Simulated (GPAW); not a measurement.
# Si chain with one Al atom in line: current against bias, fitted and tested on a withheld row

System: Si chain with one Al atom in line, 10 Si and 1 Al in the cell. Cell as run: a = 9.000, b = 9.000, c = 24.348 Å, angles 90.0, 90.0, 90.0°, 11 atoms. From the study “A Si chain with one Al atom in line: transmission at several levels”.

Method: GPAW LCAO, PAW setups; Landauer transmission from Green's functions with principal layers (ASE), zero bias; GPAW LCAO, PAW setups; Landauer transmission from Green's functions with principal layers (ASE), zero bias (GPAW 26.7.0). Settings shared by all rows: DZP basis, PBE, grid spacing 0.2 Å, smearing width 0.1 eV, energies (-3, 3, 0.075) eV, broadening 0.0001 eV, 1×1×3 SCF mesh, 17 k-points along the leads, period 6.6 Å, temperature 300 K. The geometry was built from estimated bond lengths and not relaxed, so the numbers describe this model structure. The run had no spin polarisation, so a magnetic state, which chains and small molecules with open shells often have, wasn't tested. The currents use the zero-bias T(E) throughout, which holds only while the bias is small against the distance to the nearest feature.

Current through one cell, from the zero-bias transmission. not self-consistent under bias; the bias window is split evenly.

Results; the value marked ? is withheld:

```
bias (V)  current (μA)
     0.1          18.6
     0.2          37.2
     0.5          92.4
       1         180.6
     1.5             ?
       2         328.8
```

Q: What current should the row at bias = 1.5 V hold? Fit a suitable law to the other rows.

**Law.** With a transmission fixed at zero bias and a window split evenly, the current is odd in the bias: the first term is the conductance and the next ones follow the change of the transmission across the window. In symbols, I = c1 V + c3 V³ + c5 V⁵, with current in μA.

**Fit.** Least squares on 5 rows gives c1 = 186.207, c3 = -5.6583 and c5 = 0.051645.

```
bias (V)  computed     fit  computed − fit
     0.1      18.6   18.62           -0.02
     0.2      37.2   37.20            0.00
     0.5      92.4   92.40            0.00
       1     180.6  180.60            0.00
       2     328.8  328.80            0.00
```

In this fit the linear term is a conductance of 2.4 G₀ (G₀ = 77.48 μS).

**Prediction.** At bias = 1.5 V the law predicts 260.61 μA. The computed value is 260.9 μA, 0.29 above the prediction (0.1 % of it). The row lies between fitted rows, so this is an interpolation.

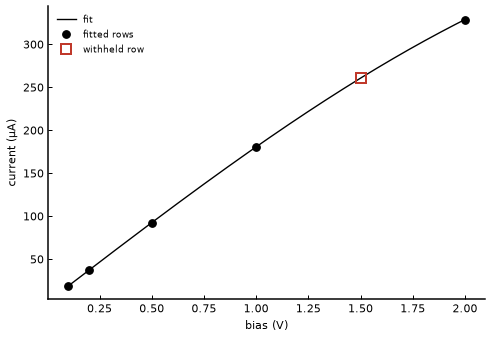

The rows, the fitted law and the withheld row.

Run time: 52 s on 1 thread of Arm Neoverse N1, shared host (GPAW, transmission, PBE, LCAO, AlSi10, 11 atoms, k-mesh 1×1×3, basis dzp, transverse mesh 1×1).

[Logs are printed without paths, hosts, clocks, repeated set-up lines and the standing remarks that a program may print on its own settings, such as how far it seeks lower states.]

[Hosts, paths, dates, database ids (printed as entryN), source tags and the programs' standing remarks are cut or masked in the printed files.]
